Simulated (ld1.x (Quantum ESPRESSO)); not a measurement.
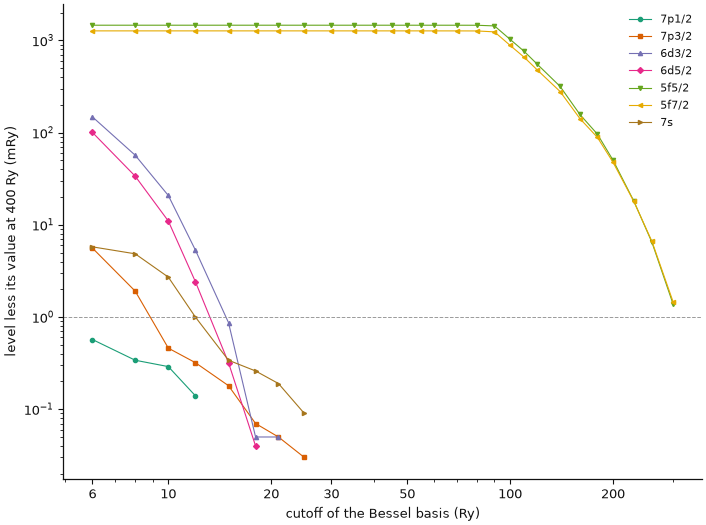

The pseudo-atom Hamiltonian at the reference potential is diagonalised in spherical Bessel functions (20 bohr box) up to the cutoff. Curves: distance of each valence level from its value at 400 Ry.

```
Element                 : Lr (Z = 103)
Generator               : ld1.x (Quantum ESPRESSO) 7.5
Type                    : norm-conserving Troullier–Martins (Kleinman–Bylander form)
Functional              : PBE
Relativity              : fully relativistic
Frozen core             : [Rn]
Valence charge          : 17
Reference configuration : 5f14 6d0 7s2 7p0 (charge +1)
Partial waves           : 7p (bound, empty): rc 3.30 bohr; 6d (bound, empty): rc 3.45 bohr; 5f (bound): rc 0.80 bohr; 7s (bound): rc 2.60 bohr
Local potential         : the s channel
Core correction         : a·sin(br)/r model core inside 0.80 bohr
```

Question: Which occupied shell is the hardest?

Answer: 5f: its level needs over 300 Ry to come within 1 mRy, against 15 Ry for 7s.

Question: At which cutoff does each level come within 1 mRy for good?

Answer: 7p1/2: 6 Ry or less; 7p3/2: 10 Ry; 6d3/2: 15 Ry; 6d5/2: 15 Ry; 5f5/2: over 300 Ry; 5f7/2: over 300 Ry; 7s: 15 Ry.

Question: From which cutoff is the occupation-weighted sum of levels good to 10 mRy, and to 1 mRy?

Answer: over 300 Ry and over 300 Ry, on the ladder of cutoffs that was run.

Cost: the calculation behind this took 2.7 s of wall time on one thread (processor not recorded).
